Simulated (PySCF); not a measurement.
# C₇H₁₂O: a tour of settings, part 3 of 3

PySCF 2.14.0. Atoms count from 0. The steps go on from the part before.

### 5 Ultraviolet spectrum: B97-D/def2-SVP

The job: settings as JSON, then the geometry in Å.

```
{"job": {"kind": "uv", "xc": "B97-D", "basis": "def2-SVP", "nstates": 6, "ntriplets": 0, "tda": false, "grid": 4, "scf": {"damp": 0.1}}, "charge": 0, "multiplicity": 1}
C      2.555628    -0.386413     0.392335
O      1.534581    -0.933617    -0.408362
C      0.288409    -0.334190    -0.249340
C     -0.465455    -0.489752     1.085116
C     -1.763913     0.252647     0.705004
C     -1.415090     0.638527    -0.734686
C     -0.811829    -0.668303    -1.270320
C      0.024069     1.153870    -0.583887
H      2.379109    -0.574164     1.457036
H      2.651910     0.692935     0.231297
H      3.476257    -0.882255     0.089959
H      0.057983    -0.015316     1.914331
H     -0.628068    -1.538645     1.328709
H     -2.641980    -0.390294     0.753292
H     -1.940699     1.127103     1.330898
H     -2.161480     1.193324    -1.295251
H     -0.460132    -0.600929    -2.295287
H     -1.371159    -1.587903    -1.119114
H      0.473713     1.458938    -1.525051
H      0.212997     1.895114     0.190287
```

With the program's defaults for keys left out, this is: TDDFT B97-D/def2-SVP, vertical, gas phase, core orbitals frozen in the response.

Output:

```text
damping 0.10 in the first 6 cycles
final grid: 417016 points
cycle   1  E = -348.4871348021  dE =  8.535e-01  |g| = 7.315e-01  |ddm| = 4.790e+00
cycle   2  E = -348.3784701987  dE =  1.087e-01  |g| = 1.039e+00  |ddm| = 2.699e+00
cycle   3  E = -348.1707234593  dE =  2.077e-01  |g| = 1.466e+00  |ddm| = 3.236e+00
cycle   4  E = -347.0030619064  dE =  1.168e+00  |g| = 2.640e+00  |ddm| = 8.662e+00
cycle   5  E = -345.9486805998  dE =  1.054e+00  |g| = 3.439e+00  |ddm| = 9.463e+00
cycle   6  E = -331.0467260255  dE =  1.490e+01  |g| = 5.550e+00  |ddm| = 4.388e+01
cycle   7  E = -223.3959627136  dE =  1.077e+02  |g| = 1.996e+01  |ddm| = 5.608e+01
cycle   8  E = -307.8586465535  dE = -8.446e+01  |g| = 1.115e+01  |ddm| = 2.936e+01
cycle   9  E = -335.6172771372  dE = -2.776e+01  |g| = 6.206e+00  |ddm| = 1.723e+01
cycle  10  E = -346.6155107778  dE = -1.100e+01  |g| = 2.870e+00  |ddm| = 5.626e+00
cycle  11  E = -348.0018602274  dE = -1.386e+00  |g| = 1.507e+00  |ddm| = 3.604e+00
cycle  12  E = -348.4310796797  dE = -4.292e-01  |g| = 9.219e-01  |ddm| = 2.377e+00
cycle  13  E = -348.5869512184  dE = -1.559e-01  |g| = 3.338e-01  |ddm| = 1.269e+00
cycle  14  E = -348.6104896311  dE = -2.354e-02  |g| = 1.343e-01  |ddm| = 4.892e-01
cycle  15  E = -348.6144096486  dE = -3.920e-03  |g| = 4.439e-02  |ddm| = 2.141e-01
cycle  16  E = -348.6148614812  dE = -4.518e-04  |g| = 1.170e-02  |ddm| = 6.882e-02
cycle  17  E = -348.6148971458  dE = -3.566e-05  |g| = 2.780e-03  |ddm| = 1.726e-02
cycle  18  E = -348.6148987430  dE = -1.597e-06  |g| = 6.789e-04  |ddm| = 4.007e-03
cycle  19  E = -348.6148988489  dE = -1.060e-07  |g| = 8.383e-05  |ddm| = 1.132e-03
cycle  20  E = -348.6148988504  dE = -1.519e-09  |g| = 3.166e-05  |ddm| = 1.797e-04
cycle  21  E = -348.6148988506  dE = -2.095e-10  |g| = 1.309e-05  |ddm| = 4.135e-05
converged SCF energy = -348.6148988506

Static polarisability (au): isotropic 74.343, principal 68.730 71.924 82.376

Singlet excitations
state   eV       nm        f      main configurations
  1   6.6274    187.1   0.00183   H->L 1.00
  2   7.0586    175.6   0.01223   H->L+1 0.99
  3   7.5963    163.2   0.00150   H->L+2 0.99
  4   7.7996    159.0   0.00844   H->L+3 0.98
  5   7.8857    157.2   0.00881   H-1->L 0.98
  6   8.0085    154.8   0.02485   H->L+4 0.99
```

Run time: 2.7 min. Hardware: 1 thread of Arm Neoverse N1, shared host; peak memory 0.63 GiB.

This run: HOMO -5.47 eV, LUMO 1.13 eV; lowest singlet 6.63 eV.

### 6 TDDFT and polarisability: WP04/def2-SVPD

Settings changed since step 5:

```diff
@@ -1,2 +1,2 @@
-{"job": {"kind": "uv", "xc": "B97-D", "basis": "def2-SVP", "nstates": 6, "ntriplets": 0, "tda": false, "grid": 4, "scf": {"damp": 0.1}}, "charge": 0, "multiplicity": 1}
+{"job": {"kind": "uv", "xc": "WP04", "basis": "def2-SVPD", "nstates": 12, "ntriplets": 0, "tda": true, "scf": {"aux": "def2-universal-jkfit"}}, "charge": 0, "multiplicity": 1}
 C      2.555628    -0.386413     0.392335
```

Method: TDA WP04/def2-SVPD, vertical, gas phase, core orbitals frozen in the response.

Output:

```text
final grid: 154128 points
cycle   1  E = -357.2681636475  dE =  9.721e-01  |g| = 8.977e-01  |ddm| = 1.165e+01
cycle   2  E = -357.0235122469  dE =  2.447e-01  |g| = 1.404e+00  |ddm| = 4.633e+00
cycle   3  E = -357.4434293829  dE = -4.199e-01  |g| = 1.722e-01  |ddm| = 2.832e+00
cycle   4  E = -357.4486071756  dE = -5.178e-03  |g| = 7.144e-02  |ddm| = 4.505e-01
cycle   5  E = -357.4497268359  dE = -1.120e-03  |g| = 1.320e-02  |ddm| = 2.370e-01
cycle   6  E = -357.4497597966  dE = -3.296e-05  |g| = 5.675e-03  |ddm| = 6.313e-02
cycle   7  E = -357.4497672619  dE = -7.465e-06  |g| = 6.396e-04  |ddm| = 1.489e-02
cycle   8  E = -357.4497673496  dE = -8.770e-08  |g| = 2.808e-04  |ddm| = 3.097e-03
cycle   9  E = -357.4497673681  dE = -1.856e-08  |g| = 5.267e-05  |ddm| = 1.485e-03
cycle  10  E = -357.4497673688  dE = -6.570e-10  |g| = 1.395e-05  |ddm| = 2.554e-04
converged SCF energy = -357.4497673688

Static polarisability (au): isotropic 76.779, principal 71.146 73.896 85.295

Singlet excitations
state   eV       nm        f      main configurations
  1   7.2535    170.9   0.00102   H->L 0.96
  2   7.5873    163.4   0.00695   H->L+1 0.96
  3   8.0077    154.8   0.00706   H->L+2 0.97
  4   8.2269    150.7   0.00675   H->L+3 0.95
  5   8.4097    147.4   0.01052   H-1->L 0.51, H->L+4 0.47
  6   8.4277    147.1   0.00939   H->L+4 0.51, H-1->L 0.48
  7   8.6337    143.6   0.01639   H->L+5 0.89, H->L+6 0.08
  8   8.7120    142.3   0.00887   H->L+6 0.88, H->L+5 0.09
  9   8.7217    142.2   0.00932   H-1->L+1 0.97
 10   8.7800    141.2   0.00406   H->L+7 0.95
 11   8.9369    138.7   0.00924   H->L+8 0.96
 12   8.9851    138.0   0.04058   H-2->L 0.95
```

Run time: 77 s. Hardware: 1 thread of Arm Neoverse N1, shared host; peak memory 1 GiB.

In short: HOMO -8.23 eV, LUMO -0.46 eV; lowest singlet 7.25 eV.

### 7 Side by side: electronic excitations

Excitations and ground-state properties, with basis size and wall time:

```
           run  lowest singlet (eV)  brightest (eV)      f  gap (eV)  α (Å³)  μ (D)  functions     time
PBE0/def2-SVPD                 6.81            7.97  0.011      7.88   12.00   1.26        259  1.8 min
B97-D/def2-SVP                 6.63            8.01  0.025      6.61   11.02   1.11        172  2.7 min
WP04/def2-SVPD                 7.25            8.99  0.041      7.77   11.38   1.33        259     77 s
```

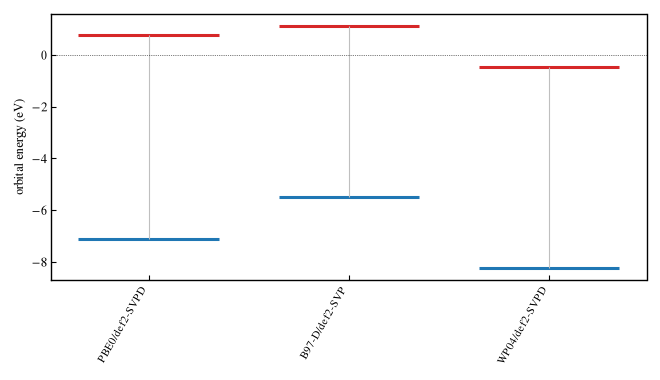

HOMO (blue) and LUMO (red) run by run.

### 8 Outcome

This closing draws on all 3 parts.

| quantity | value |
| --- | --- |
| 13C shifts against TMS (PBE0/pcSseg-1, means over atoms taken as alike) | 85.9, 53.9, 43.1, 31.8, 30.6, 26.2 ppm |
| 1H shifts against TMS (PBE0/pcSseg-1, means over atoms taken as alike) | 3.43, 2.07, 1.69, 1.55, 1.40, 1.31 ppm |
| 17O shifts against H2O (PBE0/pcSseg-1) | 49.6 ppm |
| surface potential, least and greatest | -1.56 V and 0.62 V |
| lowest singlet (PBE0/def2-SVPD) | 6.81 eV (182 nm), f = 0.001 |
| brightest single state of those computed | state 5, 7.97 eV, f = 0.011 |
| lowest triplet | 6.72 eV |
| largest coupling of the table (KT3/MINI) | 1J(C,H) C5–H15, 83.7 Hz |
| range of the lowest singlet | 6.63 to 7.25 eV |
| property runs in this session | 5, of which 0 failed and 1 gave unsound results |

**Reading.** Single values in the summary come from the first run of each kind that ended normally (PBE0/pcSseg-1; PBE0/def2-SVPD; KT3/MINI), which need not be the best level. A minimal basis gives no usable values, so read them as a test of settings alone. C2 (fully substituted sp3 carbon bonded to O) lies farthest downfield among carbon, at 85.9 ppm; deshielded by the electronegative neighbour. The most deshielded hydrogen is H8, H9, H10 (mean) (hydrogen on a methyl carbon bonded to O), at 3.43 ppm: its carbon carries O, which withdraws density. The lowest singlet, at 6.81 eV, is HOMO→LUMO 0.92 and is dark; of the 6 states computed, the strongest absorption comes from state 5 at 7.97 eV. The lowest triplet lies 0.09 eV below the lowest singlet (triplets in Tamm-Dancoff, singlets in full TDDFT). States above −ε(HOMO) lie where TDDFT describes them poorly and they hang on the basis; the brightest is among them. In the run at KT3/MINI, the largest coupling of the table is C5–H15, 83.7 Hz, of which the Fermi-contact term gives 82.5 Hz. Couplings across rotatable bonds belong to this one conformer; where others are populated, the observed values are averages. The lowest singlet runs from 6.63 eV (B97-D/def2-SVP) to 7.25 eV (WP04/def2-SVPD), while the orbital gap spans 6.61 to 7.88 eV. The lowest state need not be the same one in every run. The runs solved for a few states only, so the brightest column depends on that window. Couplings from bases without tight functions are rough.
